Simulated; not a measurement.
**Run report: Ga4HN4, geometry relaxation**

The run: geometry relaxation of Ga4HN4 (slab, 9 atoms in the cell). Method and program: DFT PBE+D3(BJ), scalar-relativistic, plane waves, PAW, PAW set soft_1.

The input holds or restrains some coordinates. Forces given for the steps count only the free coordinates.

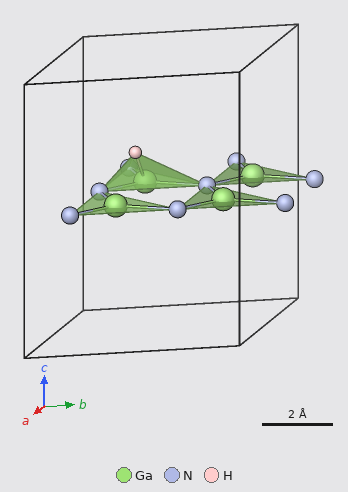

The starting structure (polyhedral view of the cell of the calculation, with the vacuum cut short, seen slightly off an axis; polyhedra are completed across the faces of the cell). An atom can appear more than once, as a periodic image.

The input:
```yaml
crystal:
  lattice:
    - [6.4131456562, -1.0e-10, 0.0]
    - [-3.206572828, 5.5539470564, 0.0]
    - [0.0, 0.0, 15.5]
  atoms:
    - { symbol: Ga, position: [0.1666666667, 0.3333333333, 0.2580645161] }
    - { symbol: Ga, position: [0.1666666667, 0.8333333333, 0.2580645161] }
    - { symbol: Ga, position: [0.6666666667, 0.3333333333, 0.2580645161] }
    - { symbol: Ga, position: [0.6666666667, 0.8333333333, 0.2580645161] }
    - { symbol: "N", position: [0.3333333333, 0.1666666667, 0.2580645161] }
    - { symbol: "N", position: [0.3333333333, 0.6666666667, 0.2580645161] }
    - { symbol: "N", position: [0.8333333333, 0.1666666667, 0.2580645161] }
    - { symbol: "N", position: [0.8333333333, 0.6666666667, 0.2580645161] }
    - { symbol: H, position: [0.3333333333, 0.3333333333, 0.3290322581], spin: 1.0 }
basis:
  ecutwfc: 420
kpoints:
  mp_grid: { grid: [6, 6, 1] }
hamiltonian:
  xc: pbe
  pseudopotentials: { kind: paw, paw: { folder: soft_1 } }
  dispersion: d3bj
scf:
  occupations: { method: gaussian, width: 0.05 }
output:
  forces: true
  eigenvalues: true
  populations: true
magnetization:
  spin_polarized: true
relax:
  adjacent_minimum: "off"
  f_tol: 0.025
  max_steps: 30
  constraints: [{ sites: [] }, { sites: [8], fix: xy }]
efield:
  axis: 3
  dipole_correction: true
  ramp_width: 0.04
```

Launched with:
```bash
dft run input.yaml --threads 2 --pin off --max-ram 6144MiB --backend cpu --events-out ev --progress --plain --runs-dir out
```

Output:
```
Error: invalid value for `relax.constraints`: `sites: []` names no atom of the resolved cell
```

What the run reported:

```json
{"quantity": "outcome", "value": "refused by the program"}
{"quantity": "hardware", "value": "2 threads of Intel Xeon @ 2.50GHz (Skylake/Cascade Lake), 189 GiB of memory available, shared host"}
```

The program refused the input: “invalid value for `relax.constraints`: `sites: []` names no atom of the resolved cell”

Timing: the PBE+D3(BJ) relaxation behind this (9 atoms in its input) lasted 0.25 s of wall time on 2 threads of Intel Xeon at 2.5 GHz (Skylake/Cascade Lake). The machine was shared, so the time is rough. The program was a development build.
